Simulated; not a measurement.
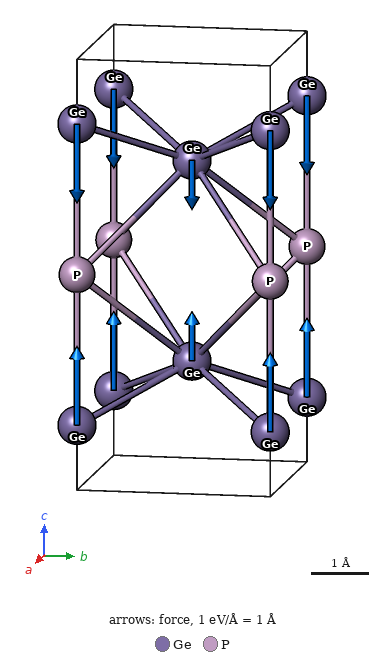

Starting geometry of solid Ge4P (a generated structure, set up in P4/mmm) (coarse preliminary run) with the computed forces as blue arrows. The picture is a ball-and-stick view of the cell of the calculation, seen slightly off an axis.

These are results of DFT PBE, scalar-relativistic, plane waves, PAW, not measurements. Set-up: plane-wave cutoff 420 eV; k-point mesh 6 × 6 × 2; occupations gaussian; smearing width 0.1 eV; no spin polarisation; cell and atoms relaxed; force threshold 0.04 eV/Å; at most 70 steps.

### Is this structure relaxed? If not, where do the atoms go?

It isn't relaxed: the largest force vector, on Ge atoms, is 1.46 eV/Å. The final displacements follow the starting forces only in part (cosine between the two patterns 0.70). After 4 accepted moves (5 points after the start) the energy has fallen by 129 meV per atom. Largest force component: 1.5 eV/Å at the start, 0.0099 eV/Å at the end. Pressure: 3.93 GPa at the start and 0.06 GPa at the end. At 1 point the geometry stayed and the basis and grid were re-selected for the new cell (energy shift of 0.3 meV per atom at most each time). The largest moves relative to the cell, 0.46 Å, are those of Ge atoms. P stays in place. The drawn cell changes as follows: a = b 3.512 → 3.503 Å (−0.3 %), c 7.820 → 8.231 Å (+5.3 %); the volume changes by +4.7 %. Some distances before and after: Ge–Ge 3.649 → 2.927 Å, Ge–Ge 2.347 → 2.669 Å, Ge–P 3.081 → 2.877 Å, Ge–Ge 2.645 → 2.805 Å. Among the angles between lasting bonds that change: Ge–Ge–Ge 139.7° → 124.0°, Ge–Ge–P 69.8° → 62.0°, Ge–Ge–Ge 110.2° → 118.0°. The space group stays P4/mmm (No. 123).

Limits of the set-up: the k-point mesh is coarse for a cell with partly filled bands.

Cost: the PBE cell relaxation behind this (5 atoms in its input) took 43 s (wall time) on one thread of AMD EPYC (Zen 3), with a peak memory of 0.41 GiB. Command: `dft run input.yaml --threads 1 --pin off --max-ram 2560MiB --backend cpu --events-out ev --progress --plain --runs-dir out`. The host was shared, so the time is rough. The program was a development build.
